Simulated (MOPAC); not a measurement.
**Geometry relaxation, with input and output: CH$_{5}$ClNSi (part 1 of 2)**

- system: CH$_{5}$ClNSi, multiplicity 2
- method: MNDOD, unrestricted (MOPAC 23.2.5)

The atoms were displaced at random from an optimised geometry.

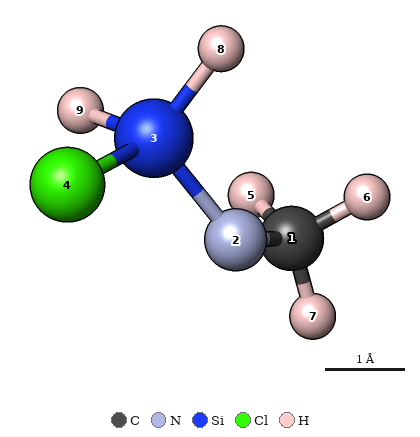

**Figure 1.** The starting structure (ball-and-stick view, seen at a tilt; atoms are numbered from 1 in the order of the input).

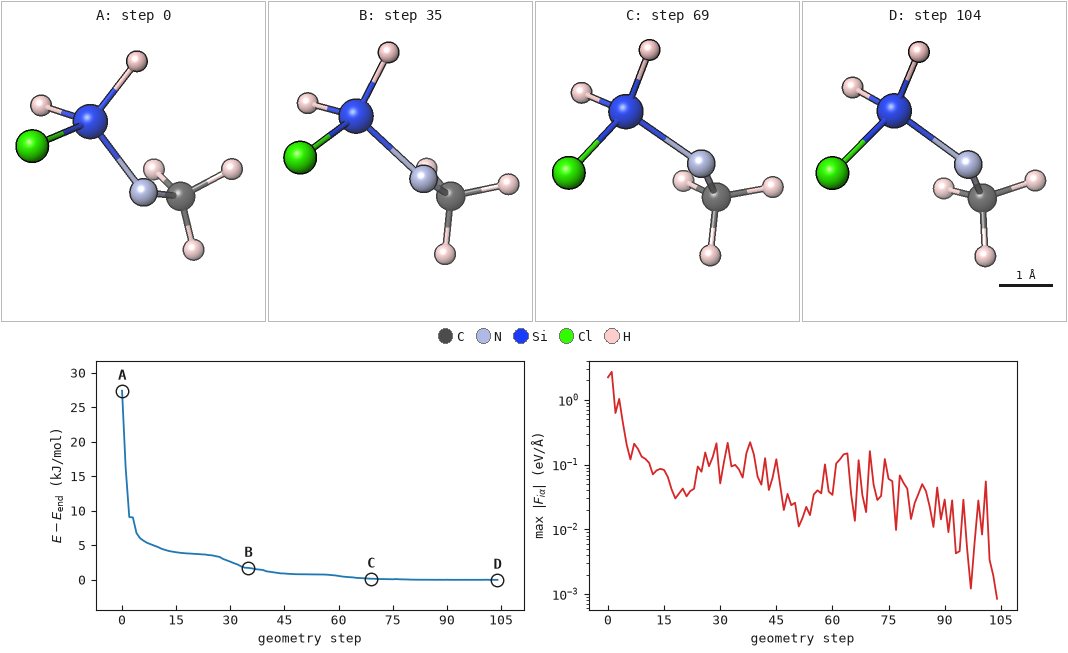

**Figure 2.** Frames of the relaxation (ball-and-stick view, seen at a tilt) above the curves, on which the letters mark them (steps are counted from 0).

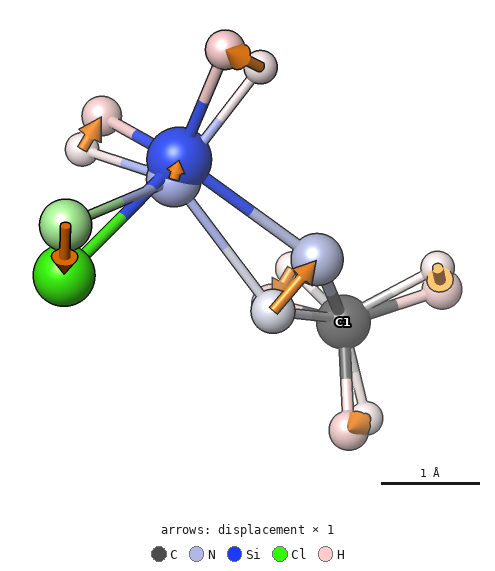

**Figure 3.** Start (faint) and end (solid) with the displacements as orange arrows, at true length (ball-and-stick view, seen at a tilt). The two geometries are laid on each other by the best rigid fit. N2 moves most after the best rigid fit: 0.69 Å. Largest moves by element: N 0.69 Å, Cl 0.65 Å, H 0.58 Å, Si 0.21 Å, C 0.04 Å. Among the contacts that change: Si3–H8 1.489 → 1.414 Å, N2–Si3 1.732 → 1.795 Å, Si3–H9 1.478 → 1.418 Å, C1–H7 1.074 → 1.120 Å. Among the angles that change: C1–N2–Si3 122.1° → 128.4°, H5–C1–H7 112.0° → 107.8°, N2–Si3–H9 111.0° → 115.1°. The energy falls by 27.4 kJ/mol in 104 geometry steps. The largest force component goes from 2.2 to 0.00085 eV/Å. (Atoms are counted from 1 in the order of the input.)

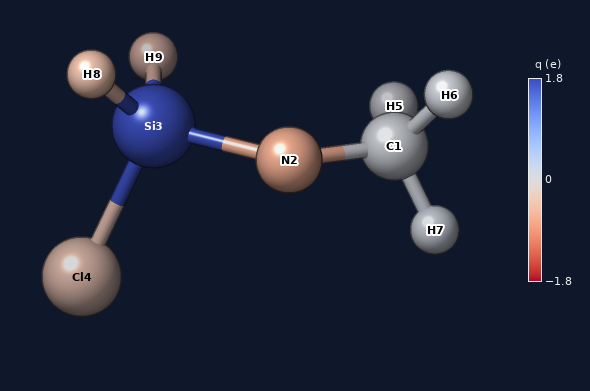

**Figure 4.** Mulliken charges, as the colour of each atom (ball-and-stick view, seen at a tilt; atoms are numbered from 1 in the order of the input). By element: C +0.04, N −0.66, Si +1.75, Cl −0.39 and H −0.44 to +0.07 e.

These pictures come from the run below.

**The input (ch5clnsi.mop)**
```
MNDOD GNORM=0.05 DISP BONDS CYCLES=300 EF UHF MULLIK AUX(PRECISION=9) THREADS=1


C      0.508782     1.358707     0.126797
N      0.625035    -0.020051     0.507203
Si    -0.414308    -1.243890    -0.141684
Cl     0.331912    -3.087840     0.350646
H      0.136797     1.510987    -0.900157
H     -0.240170     1.820986     0.810938
H      1.427247     1.886267     0.304413
H     -1.746416    -1.098160     0.507549
H     -0.480583    -1.154823    -1.615132
```

Launch command:
```bash
mopac ch5clnsi.mop
```

**Output**
```
MOPAC v23.2.5
MNDOD CALCULATION RESULTS

 *  MNDOD      - The MNDOD Hamiltonian to be used
 *  UHF        - UNRESTRICTED HARTREE-FOCK CALCULATION
 *  EF         - USE EF ROUTINE FOR MINIMUM SEARCH
 *  THREADS=1  - MULTI-THREADING NOT USED
 *  CYCLES=    - DO A MAXIMUM OF 300 STEPS
 *  GNORM      - EXIT WHEN GRADIENT NORM DROPS BELOW 0.050
 *  AUX        - OUTPUT AUXILIARY INFORMATION
 *  DISP       - PRINT DISPERSION AND HYDROGEN BOND ENERGIES
 *  BONDS      - FINAL BOND-ORDER MATRIX TO BE PRINTED
 *  MULLIK     - THE MULLIKEN ANALYSIS TO BE PERFORMED
MNDOD GNORM=0.05 DISP BONDS CYCLES=300 EF UHF MULLIK AUX(PRECISION=9) THREADS=1

   ATOM   CHEMICAL          X               Y               Z
  NUMBER   SYMBOL      (ANGSTROMS)     (ANGSTROMS)     (ANGSTROMS)

     1       C          0.50878200  *   1.35870700  *   0.12679700  *
     2       N          0.62503500  *  -0.02005100  *   0.50720300  *
     3      Si         -0.41430800  *  -1.24389000  *  -0.14168400  *
     4      Cl          0.33191200  *  -3.08784000  *   0.35064600  *
     5       H          0.13679700  *   1.51098700  *  -0.90015700  *
     6       H         -0.24017000  *   1.82098600  *   0.81093800  *
     7       H          1.42724700  *   1.88626700  *   0.30441300  *
     8       H         -1.74641600  *  -1.09816000  *   0.50754900  *
     9       H         -0.48058300  *  -1.15482300  *  -1.61513200  *

          CARTESIAN COORDINATES

    NO.       ATOM           X           Y           Z

     1         C          0.5088      1.3587      0.1268
     2         N          0.6250     -0.0201      0.5072
     3        Si         -0.4143     -1.2439     -0.1417
     4        Cl          0.3319     -3.0878      0.3506
     5         H          0.1368      1.5110     -0.9002
     6         H         -0.2402      1.8210      0.8109
     7         H          1.4272      1.8863      0.3044
     8         H         -1.7464     -1.0982      0.5075
     9         H         -0.4806     -1.1548     -1.6151

           Empirical Formula: C H5 N Si Cl  =     9 atoms

      MOLECULAR POINT GROUP   :   C1

          UHF CALCULATION, NO. OF ALPHA ELECTRONS =   13
                           NO. OF BETA  ELECTRONS =   12

          Geometry optimization using EF

          DIAGONAL MATRIX USED AS START HESSIAN

 CYCLE:     1 TIME:   0.012 TIME LEFT:  2.00D  GRAD.:   107.489 HEAT:  1.092926
 CYCLE:     2 TIME:   0.020 TIME LEFT:  2.00D  GRAD.:    93.085 HEAT: -1.584708
 CYCLE:     3 TIME:   0.012 TIME LEFT:  2.00D  GRAD.:    31.141 HEAT: -3.281468
 CYCLE:     4 TIME:   0.008 TIME LEFT:  2.00D  GRAD.:    45.047 HEAT: -3.296227
 CYCLE:     5 TIME:   0.012 TIME LEFT:  2.00D  GRAD.:    21.940 HEAT: -3.838401
 CYCLE:     6 TIME:   0.012 TIME LEFT:  2.00D  GRAD.:    10.315 HEAT: -4.017272
 CYCLE:     7 TIME:   0.004 TIME LEFT:  2.00D  GRAD.:     7.029 HEAT: -4.106224
 CYCLE:     8 TIME:   0.008 TIME LEFT:  2.00D  GRAD.:     9.183 HEAT: -4.179275
 CYCLE:     9 TIME:   0.004 TIME LEFT:  2.00D  GRAD.:     8.485 HEAT: -4.228035
 CYCLE:    10 TIME:   0.004 TIME LEFT:  2.00D  GRAD.:     5.513 HEAT: -4.277009
 CYCLE:    11 TIME:   0.004 TIME LEFT:  2.00D  GRAD.:     6.728 HEAT: -4.324688
 CYCLE:    12 TIME:   0.008 TIME LEFT:  2.00D  GRAD.:     5.987 HEAT: -4.384930
 CYCLE:    13 TIME:   0.004 TIME LEFT:  2.00D  GRAD.:     4.192 HEAT: -4.423547
 CYCLE:    14 TIME:   0.008 TIME LEFT:  2.00D  GRAD.:     4.113 HEAT: -4.459402
 CYCLE:    15 TIME:   0.004 TIME LEFT:  2.00D  GRAD.:     3.821 HEAT: -4.482034
 CYCLE:    16 TIME:   0.004 TIME LEFT:  2.00D  GRAD.:     3.191 HEAT: -4.501860
 CYCLE:    17 TIME:   0.008 TIME LEFT:  2.00D  GRAD.:     2.921 HEAT: -4.519521
 CYCLE:    18 TIME:   0.004 TIME LEFT:  2.00D  GRAD.:     2.251 HEAT: -4.531871
 CYCLE:    19 TIME:   0.004 TIME LEFT:  2.00D  GRAD.:     1.609 HEAT: -4.542483
 CYCLE:    20 TIME:   0.004 TIME LEFT:  2.00D  GRAD.:     1.671 HEAT: -4.547925
 CYCLE:    21 TIME:   0.008 TIME LEFT:  2.00D  GRAD.:     2.050 HEAT: -4.557606
 CYCLE:    22 TIME:   0.004 TIME LEFT:  2.00D  GRAD.:     1.850 HEAT: -4.564620
 CYCLE:    23 TIME:   0.008 TIME LEFT:  2.00D  GRAD.:     1.822 HEAT: -4.574248
 CYCLE:    24 TIME:   0.008 TIME LEFT:  2.00D  GRAD.:     1.885 HEAT: -4.580103
 CYCLE:    25 TIME:   0.027 TIME LEFT:  2.00D  GRAD.:     3.665 HEAT: -4.600246
 CYCLE:    26 TIME:   0.004 TIME LEFT:  2.00D  GRAD.:     2.908 HEAT: -4.610193
 CYCLE:    27 TIME:   0.020 TIME LEFT:  2.00D  GRAD.:     5.945 HEAT: -4.638812
 CYCLE:    28 TIME:   0.004 TIME LEFT:  2.00D  GRAD.:     3.578 HEAT: -4.662937
 CYCLE:    29 TIME:   0.008 TIME LEFT:  2.00D  GRAD.:     5.501 HEAT: -4.734985
 CYCLE:    30 TIME:   0.008 TIME LEFT:  2.00D  GRAD.:     7.379 HEAT: -4.781520
 CYCLE:    31 TIME:   0.004 TIME LEFT:  2.00D  GRAD.:     3.069 HEAT: -4.830021
 CYCLE:    32 TIME:   0.012 TIME LEFT:  2.00D  GRAD.:     6.100 HEAT: -4.881331
 CYCLE:    33 TIME:   0.008 TIME LEFT:  2.00D  GRAD.:    10.488 HEAT: -4.926026
 CYCLE:    34 TIME:   0.004 TIME LEFT:  2.00D  GRAD.:     5.071 HEAT: -4.992964
 CYCLE:    35 TIME:   0.008 TIME LEFT:  2.00D  GRAD.:     5.083 HEAT: -5.036464
 CYCLE:    36 TIME:   0.004 TIME LEFT:  2.00D  GRAD.:     3.282 HEAT: -5.043170
 CYCLE:    37 TIME:   0.008 TIME LEFT:  2.00D  GRAD.:     3.417 HEAT: -5.060772
 CYCLE:    38 TIME:   0.016 TIME LEFT:  2.00D  GRAD.:     6.141 HEAT: -5.088511
 CYCLE:    39 TIME:   0.004 TIME LEFT:  2.00D  GRAD.:     8.391 HEAT: -5.100908
 CYCLE:    40 TIME:   0.008 TIME LEFT:  2.00D  GRAD.:     7.368 HEAT: -5.115511
 CYCLE:    41 TIME:   0.004 TIME LEFT:  2.00D  GRAD.:     3.276 HEAT: -5.162142
 CYCLE:    42 TIME:   0.008 TIME LEFT:  2.00D  GRAD.:     2.159 HEAT: -5.179216
 CYCLE:    43 TIME:   0.008 TIME LEFT:  2.00D  GRAD.:     6.483 HEAT: -5.197053
 CYCLE:    44 TIME:   0.004 TIME LEFT:  2.00D  GRAD.:     2.301 HEAT: -5.215874
 CYCLE:    45 TIME:   0.008 TIME LEFT:  2.00D  GRAD.:     2.415 HEAT: -5.234154
 CYCLE:    46 TIME:   0.008 TIME LEFT:  2.00D  GRAD.:     5.645 HEAT: -5.237834
 CYCLE:    47 TIME:   0.004 TIME LEFT:  2.00D  GRAD.:     2.110 HEAT: -5.248807
 CYCLE:    48 TIME:   0.008 TIME LEFT:  2.00D  GRAD.:     0.987 HEAT: -5.254061
 CYCLE:    49 TIME:   0.008 TIME LEFT:  2.00D  GRAD.:     1.565 HEAT: -5.262047
 CYCLE:    50 TIME:   0.004 TIME LEFT:  2.00D  GRAD.:     1.164 HEAT: -5.264118
 CYCLE:    51 TIME:   0.008 TIME LEFT:  2.00D  GRAD.:     0.988 HEAT: -5.265149
 CYCLE:    52 TIME:   0.004 TIME LEFT:  2.00D  GRAD.:     0.699 HEAT: -5.266024
 CYCLE:    53 TIME:   0.008 TIME LEFT:  2.00D  GRAD.:     0.772 HEAT: -5.268076
 CYCLE:    54 TIME:   0.012 TIME LEFT:  2.00D  GRAD.:     1.046 HEAT: -5.269821
 CYCLE:    55 TIME:   0.004 TIME LEFT:  2.00D  GRAD.:     0.727 HEAT: -5.271061
 CYCLE:    56 TIME:   0.008 TIME LEFT:  2.00D  GRAD.:     1.389 HEAT: -5.272276
 CYCLE:    57 TIME:   0.004 TIME LEFT:  2.00D  GRAD.:     1.735 HEAT: -5.274168
 CYCLE:    58 TIME:   0.008 TIME LEFT:  2.00D  GRAD.:     1.394 HEAT: -5.280198
 CYCLE:    59 TIME:   0.008 TIME LEFT:  2.00D  GRAD.:     4.497 HEAT: -5.293807
 CYCLE:    60 TIME:   0.008 TIME LEFT:  2.00D  GRAD.:     1.617 HEAT: -5.303373
 CYCLE:    61 TIME:   0.004 TIME LEFT:  2.00D  GRAD.:     1.673 HEAT: -5.323155
 CYCLE:    62 TIME:   0.016 TIME LEFT:  2.00D  GRAD.:     4.660 HEAT: -5.343349
 CYCLE:    63 TIME:   0.004 TIME LEFT:  2.00D  GRAD.:     4.528 HEAT: -5.354998
 CYCLE:    64 TIME:   0.004 TIME LEFT:  2.00D  GRAD.:     5.668 HEAT: -5.364881
 CYCLE:    65 TIME:   0.023 TIME LEFT:  2.00D  GRAD.:     6.104 HEAT: -5.373317
 CYCLE:    66 TIME:   0.004 TIME LEFT:  2.00D  GRAD.:     1.575 HEAT: -5.390839
 CYCLE:    67 TIME:   0.008 TIME LEFT:  2.00D  GRAD.:     0.855 HEAT: -5.396719
 CYCLE:    68 TIME:   0.004 TIME LEFT:  2.00D  GRAD.:     5.059 HEAT: -5.402840
 CYCLE:    69 TIME:   0.008 TIME LEFT:  2.00D  GRAD.:     1.531 HEAT: -5.411607
 CYCLE:    70 TIME:   0.004 TIME LEFT:  2.00D  GRAD.:     0.953 HEAT: -5.419626
 CYCLE:    71 TIME:   0.016 TIME LEFT:  2.00D  GRAD.:     6.087 HEAT: -5.420610
 CYCLE:    72 TIME:   0.004 TIME LEFT:  2.00D  GRAD.:     1.723 HEAT: -5.430928
 CYCLE:    73 TIME:   0.008 TIME LEFT:  2.00D  GRAD.:     1.352 HEAT: -5.429881
 CYCLE:    74 TIME:   0.004 TIME LEFT:  2.00D  GRAD.:     1.270 HEAT: -5.433837
 CYCLE:    75 TIME:   0.008 TIME LEFT:  2.00D  GRAD.:     4.460 HEAT: -5.435035
 CYCLE:    76 TIME:   0.008 TIME LEFT:  2.00D  GRAD.:     2.341 HEAT: -5.437979
 CYCLE:    77 TIME:   0.004 TIME LEFT:  2.00D  GRAD.:     2.745 HEAT: -5.431560
 CYCLE:    78 TIME:   0.008 TIME LEFT:  2.00D  GRAD.:     0.577 HEAT: -5.440136
 CYCLE:    79 TIME:   0.012 TIME LEFT:  2.00D  GRAD.:     2.362 HEAT: -5.442573
 CYCLE:    80 TIME:   0.004 TIME LEFT:  2.00D  GRAD.:     1.805 HEAT: -5.444278
 CYCLE:    81 TIME:   0.008 TIME LEFT:  2.00D  GRAD.:     1.778 HEAT: -5.450668
 CYCLE:    82 TIME:   0.004 TIME LEFT:  2.00D  GRAD.:     0.716 HEAT: -5.451889
 CYCLE:    83 TIME:   0.008 TIME LEFT:  2.00D  GRAD.:     1.038 HEAT: -5.453211
 CYCLE:    84 TIME:   0.004 TIME LEFT:  2.00D  GRAD.:     1.370 HEAT: -5.454314
 CYCLE:    85 TIME:   0.016 TIME LEFT:  2.00D  GRAD.:     2.437 HEAT: -5.453890
 CYCLE:    86 TIME:   0.004 TIME LEFT:  2.00D  GRAD.:     1.563 HEAT: -5.454424
 CYCLE:    87 TIME:   0.008 TIME LEFT:  2.00D  GRAD.:     0.814 HEAT: -5.455477
 CYCLE:    88 TIME:   0.004 TIME LEFT:  2.00D  GRAD.:     0.434 HEAT: -5.456579
 CYCLE:    89 TIME:   0.016 TIME LEFT:  2.00D  GRAD.:     1.995 HEAT: -5.455383
 CYCLE:    90 TIME:   0.004 TIME LEFT:  2.00D  GRAD.:     0.643 HEAT: -5.456885
 CYCLE:    91 TIME:   0.008 TIME LEFT:  2.00D  GRAD.:     1.086 HEAT: -5.454511
 CYCLE:    92 TIME:   0.004 TIME LEFT:  2.00D  GRAD.:     0.384 HEAT: -5.456496
 CYCLE:    93 TIME:   0.008 TIME LEFT:  2.00D  GRAD.:     0.991 HEAT: -5.456936
 CYCLE:    94 TIME:   0.008 TIME LEFT:  2.00D  GRAD.:     0.217 HEAT: -5.457036
 CYCLE:    95 TIME:   0.004 TIME LEFT:  2.00D  GRAD.:     0.171 HEAT: -5.457061
 CYCLE:    96 TIME:   0.008 TIME LEFT:  2.00D  GRAD.:     1.423 HEAT: -5.456167
 CYCLE:    97 TIME:   0.004 TIME LEFT:  2.00D  GRAD.:     0.185 HEAT: -5.457145
 CYCLE:    98 TIME:   0.004 TIME LEFT:  2.00D  GRAD.:     0.059 HEAT: -5.457155
 CYCLE:    99 TIME:   0.004 TIME LEFT:  2.00D  GRAD.:     0.265 HEAT: -5.457182
 CYCLE:   100 TIME:   0.008 TIME LEFT:  2.00D  GRAD.:     1.191 HEAT: -5.456696
 CYCLE:   101 TIME:   0.008 TIME LEFT:  2.00D  GRAD.:     0.339 HEAT: -5.457320
 CYCLE:   102 TIME:   0.004 TIME LEFT:  2.00D  GRAD.:     1.999 HEAT: -5.454105
 CYCLE:   103 TIME:   0.008 TIME LEFT:  2.00D  GRAD.:     0.149 HEAT: -5.457390
 CYCLE:   104 TIME:   0.004 TIME LEFT:  2.00D  GRAD.:     0.091 HEAT: -5.457245
 CYCLE:   105 TIME:   0.008 TIME LEFT:  2.00D  GRAD.:     0.043 HEAT: -5.457283

     GRADIENT =  0.04320 IS LESS THAN CUTOFF =  0.05000

 -------------------------------------------------------------------------------
 MNDOD GNORM=0.05 DISP BONDS CYCLES=300 EF UHF MULLIK AUX(PRECISION=9) THREADS=1

     GEOMETRY OPTIMISED USING EIGENVECTOR FOLLOWING (EF).
     SCF FIELD WAS ACHIEVED

                              MNDOD CALCULATION

          FINAL HEAT OF FORMATION =         -5.45728 KCAL/MOL =     -22.83328 KJ/MOL

          TOTAL ENERGY            =     -17468.92356 KCAL/MOL = ELECTRONIC ENERGY + CORE-CORE REPULSION
          ENERGY OF ATOMS         =      17463.46628 KCAL/MOL
                              SUM =         -5.45728 KCAL/MOL
          DISPERSION ENERGY       =          0.00000 KCAL/MOL
                              SUM =         -5.45728 KCAL/MOL = FINAL HEAT OF FORMATION

          TOTAL ENERGY            =       -757.50937 EV
          ELECTRONIC ENERGY       =      -2151.34544 EV
          CORE-CORE REPULSION     =       1393.83607 EV
          COSMO AREA              =        127.93 SQUARE ANGSTROMS
          COSMO VOLUME            =        117.09 CUBIC ANGSTROMS

          GRADIENT NORM           =          0.04320          =       0.01440 PER ATOM
          IONIZATION POTENTIAL    =         10.935681 EV
          ALPHA SOMO LUMO (EV)    =        -11.499  0.760
          BETA  SOMO LUMO (EV)    =        -10.936 -1.294
          NO. OF ALPHA ELECTRONS  =         13
          NO. OF BETA  ELECTRONS  =         12
          MOLECULAR WEIGHT        =         94.5957         POINT GROUP:  C1

          MOLECULAR DIMENSIONS (Angstroms)

            Atom       Atom       Distance
            H     6   Cl     4     5.05734
            H     7    H     8     3.91990
            N     2    H     9     2.18864

          SCF CALCULATIONS        =        122

          WALL-CLOCK TIME         =      0.773 SECONDS
          COMPUTATION TIME        =      0.768 SECONDS

   ATOM   CHEMICAL          X               Y               Z
  NUMBER   SYMBOL      (ANGSTROMS)     (ANGSTROMS)     (ANGSTROMS)
```
